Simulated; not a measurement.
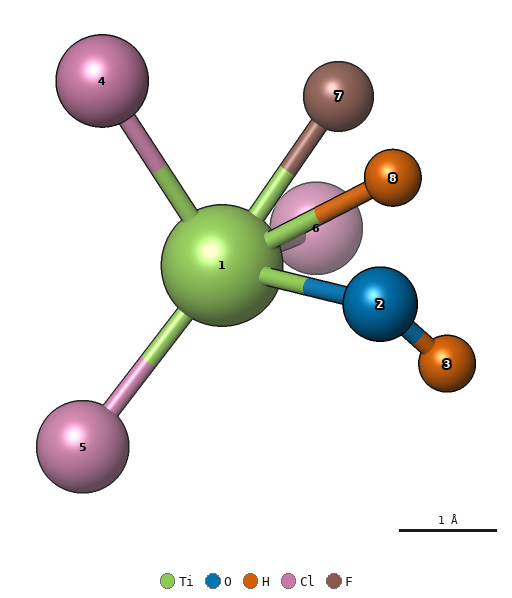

Figure 1. The input geometry (ball-and-stick view, seen at a tilt; atoms are numbered from 1 in the order of the input). Sticks mark near contacts. Bond lengths as drawn: Cl–Ti 2.37 Å, F–Ti 2.13 Å, H–O 1.01 Å, H–Ti 2.23 Å and O–Ti 2.27 Å.

## Geometry relaxation, with input and output: TiH₂Cl₃OF

The run: geometry relaxation of TiH₂Cl₃OF. Method and program: RKS PBE-D4/def2-SVP.

The input holds or restrains some coordinates. It belongs to a series of runs on one base structure; here: pulled along the bonds that form and break, towards end A. Figures and captions count atoms from 1; the log counts them from 0 in places.

The input
```yaml
crystal:
  periodic: [false, false, false]
  atoms:
    - { symbol: Ti, position_ang: [0.0, 0.0, 0.0] }
    - { symbol: O, position_ang: [0.0, 0.0, 2.27] }
    - { symbol: H, position_ang: [-0.9095, -0.2814, 2.6071] }
    - { symbol: Cl, position_ang: [2.2349, 0.0, -0.7892] }
    - { symbol: Cl, position_ang: [-1.1163, 1.9339, -0.7892] }
    - { symbol: Cl, position_ang: [-1.1163, -1.9339, -0.7892] }
    - { symbol: F, position_ang: [1.1117, -1.6882, 0.6716] }
    - { symbol: H, position_ang: [0.7287, -1.1066, 1.7956] }
basis:
  gaussian: { orbitals: def2-SVP }
hamiltonian:
  xc: pbe
  dispersion: d4
relax:
  f_tol: 0.15
  max_steps: 25
  restrain:
    - { distance: [0, 6], at: 3.03, k: 30.0 }
    - { distance: [7, 1], at: 2.21, k: 30.0 }
    - { distance: [0, 1], at: 1.92, k: 30.0 }
    - { distance: [7, 6], at: 0.92, k: 30.0 }
```

Launch command:
```bash
dft run input.yaml --threads 4 --pin off --max-ram 5120MiB --backend cpu --events-out ev --progress --plain --runs-dir out
```

Log
```
The last accepted step is kept in [file] (removed where the run ends without a failure and the disk answers)
Engine: dft, aarch64-unknown-linux-gnu
Functional definition: PBE
  parameter kappa = 0.804
  parameter beta = 0.06672455060314922
  exchange = pbe_x(kappa = kappa, mu = beta*pi^2/3)
  correlation = pbe_c(beta = beta)
1372 factors; their error is unknown
mean field evaluation 1: about -65431.6731 eV, gradient 6.5e1 eV
mean field evaluation 2: about -64730.5817 eV, gradient 4.7e2 eV
mean field evaluation 4: about -65432.0443 eV, gradient 6.4e1 eV
mean field evaluation 8: about -65432.0504 eV, gradient 6.4e1 eV
mean field evaluation 16: about -65440.2605 eV, gradient 1.4e-5 eV
mean field -65440.26047561 eV, -2404.8852154768 hartree, gradient 1.4e-5 eV, S^2 0.000000; 0 other end points of the search recorded, 0 dependent functions left out
the calculation of the forces begins
reference -65440.26058240 eV, -2404.8852194014 hartree; 46, 46 occupied and 77, 77 virtual orbitals, 1372 factors
relax step   1: F+E_penalty+E_count = -65440.51616270 eV  Δ(F+E_penalty+E_count) = +0.000e0 eV  max|allowed force component| = 3.105e0 eV/Å  E_restraint = 26.07801022 eV  max|allowed force component, restraints' pulls added| = 2.385e1 eV/Å  Δτ_max = 0.0000 Å  (61 SCF iters, accepted)
  distance Ti 0 - F 6 = 2.1300 Å
  distance H 7 - O 1 = 1.4073 Å
  distance Ti 0 - O 1 = 2.2700 Å
  distance H 7 - F 6 = 1.3222 Å
these checks for a lower state are left out or cut short: starts, cluster_reference, orbital_swaps, neighbouring_geometries, increment
1372 factors; their error is unknown
mean field -65440.56226003 eV, -2404.8963058497 hartree, gradient 1.2e-5 eV, S^2 0.000000; 0 other end points of the search recorded, 0 dependent functions left out
[... from here on the field's lines of each further geometry are left out, up to the last ...]
relax step   2: F+E_penalty+E_count = -65440.81786064 eV  Δ(F+E_penalty+E_count) = -3.017e-1 eV  max|allowed force component| = 3.458e0 eV/Å  E_restraint = 11.13822940 eV  max|allowed force component, restraints' pulls added| = 1.707e1 eV/Å  Δτ_max = 0.1948 Å  (47 SCF iters, accepted)
relax step   3: F+E_penalty+E_count = -65441.24776292 eV  Δ(F+E_penalty+E_count) = -4.299e-1 eV  max|allowed force component| = 3.329e0 eV/Å  E_restraint = 2.98188038 eV  max|allowed force component, restraints' pulls added| = 7.672e0 eV/Å  Δτ_max = 0.1947 Å  (43 SCF iters, accepted)
relax step   4: F+E_penalty+E_count = -65441.93777849 eV  Δ(F+E_penalty+E_count) = -6.900e-1 eV  max|allowed force component| = 2.819e0 eV/Å  E_restraint = 0.29063514 eV  max|allowed force component, restraints' pulls added| = 4.267e0 eV/Å  Δτ_max = 0.1948 Å  (40 SCF iters, accepted)
relax step   5: F+E_penalty+E_count = -65442.72102140 eV  Δ(F+E_penalty+E_count) = -7.832e-1 eV  max|allowed force component| = 1.484e0 eV/Å  E_restraint = 0.04290837 eV  max|allowed force component, restraints' pulls added| = 8.754e-1 eV/Å  Δτ_max = 0.1946 Å  (38 SCF iters, accepted)
relax step   6: F+E_penalty+E_count = -65442.83006197 eV  Δ(F+E_penalty+E_count) = -1.090e-1 eV  max|allowed force component| = 1.579e0 eV/Å  E_restraint = 0.04160983 eV  max|allowed force component, restraints' pulls added| = 1.563e-1 eV/Å  Δτ_max = 0.2000 Å  (37 SCF iters, accepted)
relax step   7: F+E_penalty+E_count = -65442.83721562 eV  Δ(F+E_penalty+E_count) = -7.154e-3 eV  max|allowed force component| = 1.599e0 eV/Å  E_restraint = 0.04246829 eV  max|allowed force component, restraints' pulls added| = 1.564e-1 eV/Å  Δτ_max = 0.0518 Å  (32 SCF iters, accepted)
relax step   8: F+E_penalty+E_count = -65442.84601327 eV  Δ(F+E_penalty+E_count) = -8.798e-3 eV  max|allowed force component| = 1.596e0 eV/Å  E_restraint = 0.04436674 eV  max|allowed force component, restraints' pulls added| = 3.431e-1 eV/Å  Δτ_max = 0.0847 Å  (33 SCF iters, accepted)
relax step   9: F+E_penalty+E_count = -65442.84464416 eV  Δ(F+E_penalty+E_count) = +1.369e-3 eV  max|allowed force component| = 1.518e0 eV/Å  E_restraint = 0.05207246 eV  max|allowed force component, restraints' pulls added| = 1.095e0 eV/Å  Δτ_max = 0.0967 Å  (34 SCF iters, rejected (line search))
relax step  10: F+E_penalty+E_count = -65442.84994490 eV  Δ(F+E_penalty+E_count) = -3.932e-3 eV  max|allowed force component| = 1.580e0 eV/Å  E_restraint = 0.04323920 eV  max|allowed force component, restraints' pulls added| = 2.388e-1 eV/Å  Δτ_max = 0.0484 Å  (31 SCF iters, accepted)
relax step  11: F+E_penalty+E_count = -65442.85612650 eV  Δ(F+E_penalty+E_count) = -6.182e-3 eV  max|allowed force component| = 1.598e0 eV/Å  E_restraint = 0.04187438 eV  max|allowed force component, restraints' pulls added| = 1.379e-1 eV/Å  Δτ_max = 0.1000 Å  (32 SCF iters, accepted)
relax step  12: F+E_penalty+E_count = -65442.84830822 eV  Δ(F+E_penalty+E_count) = +7.818e-3 eV  max|allowed force component| = 1.563e0 eV/Å  E_restraint = 0.05891723 eV  max|allowed force component, restraints' pulls added| = 1.636e0 eV/Å  Δτ_max = 0.1451 Å  (38 SCF iters, rejected (line search))
relax step  13: F+E_penalty+E_count = -65442.86178384 eV  Δ(F+E_penalty+E_count) = -5.657e-3 eV  max|allowed force component| = 1.570e0 eV/Å  E_restraint = 0.04411199 eV  max|allowed force component, restraints' pulls added| = 3.791e-1 eV/Å  Δτ_max = 0.0711 Å  (32 SCF iters, accepted)
the calculation of the forces begins
reference -65442.59717601 eV, -2404.9710876326 hartree; 46, 46 occupied and 77, 77 virtual orbitals, 1372 factors
relax step  14: F+E_penalty+E_count = -65442.86599768 eV  Δ(F+E_penalty+E_count) = -4.214e-3 eV  max|allowed force component| = 1.574e0 eV/Å  E_restraint = 0.04244319 eV  max|allowed force component, restraints' pulls added| = 1.402e-1 eV/Å  Δτ_max = 0.0750 Å  (33 SCF iters, accepted)
```

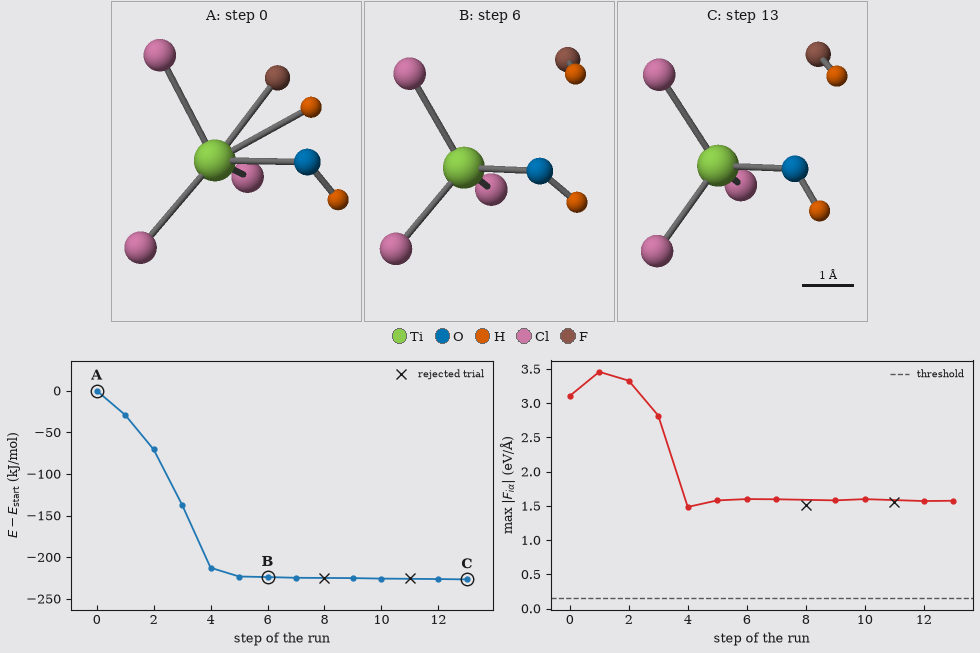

Figure 2. Frames of the restrained relaxation (ball-and-stick view, seen at a tilt) above the curves, on which the letters mark them (the first geometry is step 0 here and step 1 in the log).

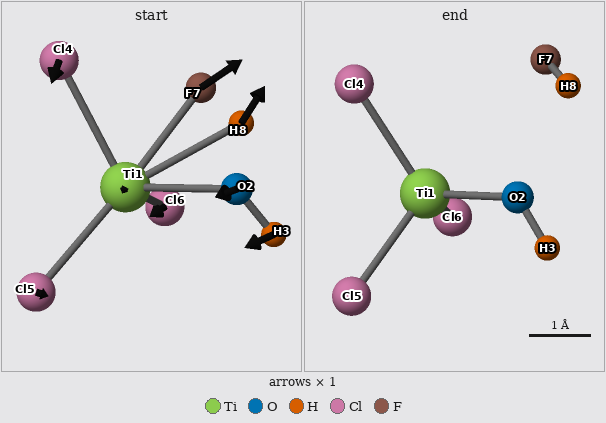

Figure 3. Before (left) and after (right) the restrained relaxation, at one scale (ball-and-stick view, seen at a tilt). The black arrows give the displacements, at true length. After 13 geometry steps the energy has fallen by 226.7 kJ/mol. Largest force component: 3.1 eV/Å at the start, 1.6 eV/Å at the end. The line search rejected the trial steps at points 8, 11 (counted from 0) and went back. The largest move after the best rigid fit is that of F7, 0.83 Å. By element the largest moves are F 0.83 Å, H 0.77 Å, O 0.46 Å, Cl 0.43 Å, Ti 0.12 Å. Among the contacts that change: Ti1–F7 2.130 → 3.025 Å, Ti1–H8 2.232 → 2.965 Å, Ti1–O2 2.270 → 1.870 Å, F7–H8 1.322 → 0.934 Å. New bonds form: F7–H8 (1.32 → 0.93 Å). Bonds break: Ti1–F7 (2.13 → 3.02 Å), Ti1–H8 (2.23 → 2.97 Å). Among the angles that change: Ti1–O2–H3 109.5° → 121.5°, Cl4–Ti1–Cl6 109.5° → 114.2°, O2–Ti1–Cl5 109.5° → 105.0°. (Atoms are counted from 1 in the order of the input.)

```
  distance Ti 0 - F 6 = 3.0247 Å
  distance H 7 - O 1 = 2.2024 Å
  distance Ti 0 - O 1 = 1.8695 Å
  distance H 7 - F 6 = 0.9341 Å
1372 factors; their error is unknown
mean field -65442.59707035 eV, -2404.9710837497 hartree, gradient 1.8e-5 eV, S^2 0.000000; 1 other end points of the search recorded, 0 dependent functions left out
the calculation of the forces begins
reference -65442.59717601 eV, -2404.9710876326 hartree; 46, 46 occupied and 77, 77 virtual orbitals, 1372 factors
Total energy: -65442.86610334 eV, -2404.9809705299 hartree
Atom 0 at    -0.092072     0.078873    -0.032726 Å, force     0.070210    -0.134258     1.574371 eV/Å
Atom 1 at    -0.115914     0.046676     1.836387 Å, force     0.082732    -0.181910    -1.468407 eV/Å
Atom 2 at    -0.943034     0.187303     2.339669 Å, force     0.071926     0.018421    -0.040167 eV/Å
Atom 3 at     1.925082     0.331745    -0.823110 Å, force    -0.009321     0.000902     0.000974 eV/Å
Atom 4 at    -1.236266     1.856276    -0.580458 Å, force     0.000511    -0.009520     0.009219 eV/Å
Atom 5 at    -1.188732    -1.598239    -0.896788 Å, force     0.004198    -0.006093    -0.000817 eV/Å
Atom 6 at     1.414867    -2.240011     1.192360 Å, force    -0.010893     0.001185    -0.263024 eV/Å
Atom 7 at     1.169268    -1.738822     1.941366 Å, force    -0.209363     0.311273     0.187852 eV/Å
Dipole moment:    -0.287337     0.134695     0.528007 e Å
```

Trajectory as extended XYZ (Å, eV, eV/Å), 13 of the 14 frames kept, from step=1 to step=14
```
8
Properties=species:S:1:pos:R:3:forces:R:3 step=1 energy=-65440.51616
Ti    0.0000    0.0000    0.0000    1.0621  -1.4465  -0.2232
O     0.0000    0.0000    2.2700    0.0594  -1.7556  -2.5451
H    -0.9095   -0.2814    2.6071    1.1623   0.1613  -0.4483
Cl    2.2349    0.0000   -0.7892   -1.6535   1.2330  -0.2083
Cl   -1.1163    1.9339   -0.7892    0.9212  -1.6425   0.7534
Cl   -1.1163   -1.9339   -0.7892    0.2064   1.9853   0.2457
F     1.1117   -1.6882    0.6716   -1.2100   1.0718   3.1049
H     0.7287   -1.1066    1.7956   -0.5478   0.3932  -0.6791
8
Properties=species:S:1:pos:R:3:forces:R:3 step=2 energy=-65440.81786
Ti   -0.0749    0.1153    0.0280    1.4716  -2.2480   0.7592
O    -0.0717    0.1024    2.1938   -0.3747  -1.1368  -2.7260
H    -0.9057   -0.2798    2.6047    0.8197   0.4577  -0.5347
Cl    2.2042    0.0157   -0.7873   -2.0554   0.9977   0.2557
Cl   -1.1125    1.9263   -0.7844    0.4549  -0.8724   0.4303
Cl   -1.1110   -1.9016   -0.7830    0.3944   2.1870   0.5151
F     1.1889   -1.8130    0.7997   -1.5364   1.8215   3.4579
H     0.8159   -1.2414    1.7052    0.8259  -1.2068  -2.1574
8
Properties=species:S:1:pos:R:3:forces:R:3 step=3 energy=-65441.24776
Ti   -0.1405    0.2129    0.0559    2.0451  -3.3288   1.4517
O    -0.1497    0.1995    2.1111   -0.6976  -0.8506  -2.6357
H    -0.8989   -0.2708    2.5956    0.8228   0.6712  -0.7169
Cl    2.1690    0.0286   -0.7783   -2.1992   0.9184   0.5070
Cl   -1.1124    1.9243   -0.7823   -0.2192   0.2913  -0.0917
Cl   -1.1034   -1.8664   -0.7722    0.4269   2.2649   0.6663
F     1.2495   -1.9118    0.9075   -0.3657   0.1187   0.7592
H     0.9196   -1.3925    1.6394    0.1868  -0.0850   0.0600
8
Properties=species:S:1:pos:R:3:forces:R:3 step=4 energy=-65441.93778
Ti   -0.1641    0.2364    0.0636    1.7680  -2.8190   1.0461
O    -0.2179    0.2553    1.9926   -0.5650  -0.8953  -1.7925
H    -0.8803   -0.2473    2.5605    0.7359   0.7132  -0.8049
Cl    2.0757    0.0705   -0.7534   -1.9211   0.6792   0.6011
Cl   -1.1255    1.9423   -0.7868   -0.3161   0.4559  -0.1762
Cl   -1.0928   -1.7727   -0.7439    0.3615   1.8555   0.6195
F     1.3345   -2.0599    1.0011    0.3924  -1.0042  -0.7947
H     1.0037   -1.5009    1.6430   -0.4555   1.0147   1.3015
8
Properties=species:S:1:pos:R:3:forces:R:3 step=5 energy=-65442.72102
Ti   -0.1308    0.1790    0.0131    0.0858  -0.2981   1.4838
O    -0.2075    0.2211    1.8790   -0.3486  -0.7805  -0.8664
H    -0.8789   -0.2079    2.4831    0.6261   0.5321  -0.7343
Cl    1.9201    0.1811   -0.7161    0.0714   0.2037  -0.0117
Cl   -1.1315    1.9338   -0.7942   -0.1189   0.0975  -0.0270
Cl   -1.1150   -1.6157   -0.7129   -0.2185   0.0585  -0.0750
F     1.3798   -2.2055    1.1072    0.0158  -0.2404  -0.1859
H     1.0971   -1.5620    1.7174   -0.1130   0.4271   0.4164
8
Properties=species:S:1:pos:R:3:forces:R:3 step=6 energy=-65442.83006
Ti   -0.1126    0.1249   -0.0271   -0.0270  -0.0052   1.5793
O    -0.1438    0.1416    1.8426    0.1870  -0.1939  -1.5272
H    -0.8963   -0.1907    2.3709   -0.0162   0.0523  -0.0617
Cl    1.9445    0.2909   -0.7381   -0.0030  -0.0356  -0.0218
Cl   -1.1526    1.9103   -0.7501    0.0153  -0.0584   0.0858
Cl   -1.2695   -1.5588   -0.7793    0.0116  -0.0213  -0.0539
F     1.3089   -2.2415    1.2175   -0.0380  -0.2353  -0.3589
H     1.2546   -1.5529    1.8403   -0.1296   0.4975   0.3583
8
Properties=species:S:1:pos:R:3:forces:R:3 step=7 energy=-65442.83722
Ti   -0.1159    0.1230   -0.0375    0.0696  -0.0902   1.5989
O    -0.1293    0.1233    1.8314    0.1308  -0.1289  -1.5120
H    -0.8996   -0.1777    2.3523   -0.0202   0.0431  -0.0415
Cl    1.9398    0.2906   -0.7582   -0.0376  -0.0313  -0.0195
Cl   -1.1627    1.9146   -0.7258   -0.0015  -0.0222   0.0636
Cl   -1.2770   -1.5529   -0.8067    0.0232  -0.0049  -0.0371
F     1.3001   -2.2316    1.2363   -0.0262  -0.2656  -0.3799
H     1.2777   -1.5656    1.8848   -0.1381   0.5000   0.3275
8
Properties=species:S:1:pos:R:3:forces:R:3 step=9 energy=-65442.84464 accepted=F
Ti   -0.1150    0.1055   -0.0350    0.2512  -0.2308   1.5182
O    -0.1240    0.0969    1.8338   -0.3387  -0.2806  -1.1943
H    -0.9639   -0.0250    2.3414    0.4437   0.1200  -0.2861
Cl    1.9285    0.2451   -0.8035   -0.1219   0.0544   0.0112
Cl   -1.1834    1.9094   -0.6356   -0.0312   0.0276  -0.0128
Cl   -1.2475   -1.5698   -0.8608    0.0088   0.0568   0.0293
F     1.4080   -2.1979    1.1952   -0.1645   0.3444   0.3475
H     1.2305   -1.6404    1.9412   -0.0475  -0.0920  -0.4130
8
Properties=species:S:1:pos:R:3:forces:R:3 step=10 energy=-65442.84995
Ti   -0.1070    0.1037   -0.0355    0.0821  -0.1088   1.5799
O    -0.1194    0.0977    1.8336   -0.0551  -0.1954  -1.3979
H    -0.9485   -0.0567    2.3365    0.1830   0.0698  -0.1193
Cl    1.9322    0.2807   -0.7933   -0.0197  -0.0021  -0.0079
Cl   -1.1830    1.9013   -0.6544   -0.0048  -0.0096   0.0210
Cl   -1.2523   -1.5633   -0.8494    0.0060  -0.0014  -0.0100
F     1.3399   -2.2335    1.2256   -0.0157  -0.0936  -0.2594
H     1.2713   -1.6062    1.9135   -0.1758   0.3411   0.1935
8
Properties=species:S:1:pos:R:3:forces:R:3 step=11 energy=-65442.85613
Ti   -0.1006    0.0925   -0.0355    0.0765  -0.1230   1.5980
O    -0.1170    0.0783    1.8340    0.0234  -0.1875  -1.4427
H    -0.9552    0.0430    2.3405    0.1209   0.0403  -0.0804
Cl    1.9294    0.2984   -0.8071   -0.0097   0.0004  -0.0063
Cl   -1.2025    1.8842   -0.6215   -0.0101  -0.0031   0.0076
Cl   -1.2277   -1.5777   -0.8706    0.0035  -0.0003  -0.0054
F     1.3710   -2.2382    1.2101   -0.0017  -0.0879  -0.3032
H     1.2358   -1.6567    1.9268   -0.2028   0.3612   0.2323
8
Properties=species:S:1:pos:R:3:forces:R:3 step=12 energy=-65442.84831 accepted=F
Ti   -0.0928    0.0779   -0.0328    0.0826  -0.1299   1.5633
O    -0.1161    0.0488    1.8365   -0.5527  -0.1088  -1.0521
H    -0.9595    0.1880    2.3462    0.7085  -0.0828  -0.4412
Cl    1.9249    0.3148   -0.8252   -0.0108   0.0181  -0.0097
Cl   -1.2306    1.8589   -0.5826    0.0047  -0.0020   0.0090
Cl   -1.2023   -1.5904   -0.8976    0.0080  -0.0190   0.0075
F     1.4569   -2.2226    1.1784   -0.3900   0.5651   0.6690
H     1.1528   -1.7516    1.9538    0.1497  -0.2408  -0.7459
8
Properties=species:S:1:pos:R:3:forces:R:3 step=13 energy=-65442.86178
Ti   -0.0954    0.0861   -0.0322    0.0590  -0.1332   1.5702
O    -0.1193    0.0625    1.8369   -0.0232  -0.1886  -1.3922
H    -0.9588    0.1140    2.3425    0.1828   0.0244  -0.1165
Cl    1.9277    0.3037   -0.8167   -0.0056   0.0121  -0.0051
Cl   -1.2166    1.8710   -0.6026    0.0014  -0.0008   0.0112
Cl   -1.2153   -1.5814   -0.8836    0.0078  -0.0106   0.0022
F     1.4134   -2.2315    1.1952   -0.0621   0.0897  -0.1010
H     1.1976   -1.7006    1.9374   -0.1600   0.2070   0.0311
8
Properties=species:S:1:pos:R:3:forces:R:3 step=14 energy=-65442.86600
Ti   -0.0921    0.0789   -0.0327    0.0702  -0.1343   1.5744
O    -0.1159    0.0467    1.8364    0.0827  -0.1819  -1.4684
H    -0.9430    0.1873    2.3397    0.0719   0.0184  -0.0402
Cl    1.9251    0.3317   -0.8231   -0.0093   0.0009   0.0010
Cl   -1.2363    1.8563   -0.5805    0.0005  -0.0095   0.0092
Cl   -1.1887   -1.5982   -0.8968    0.0042  -0.0061  -0.0008
F     1.4149   -2.2400    1.1924   -0.0109   0.0012  -0.2630
H     1.1693   -1.7388    1.9414   -0.2094   0.3113   0.1879
```

Key numbers

| quantity | value |
| --- | --- |
| outcome | converged under the restraints of the input |
| total energy | −65442.8661 eV |
| mean-field energy | −65442.5972 eV |
| largest force (length of the vector) at the end, held atoms and coordinates included | 1.582 eV/Å |
| hardware | 4 threads of Arm Neoverse V1, 24 GiB of memory available, shared host |
| wall time | 30 s (CPU time 1.8 min) |
| peak memory | 0.2 GiB |
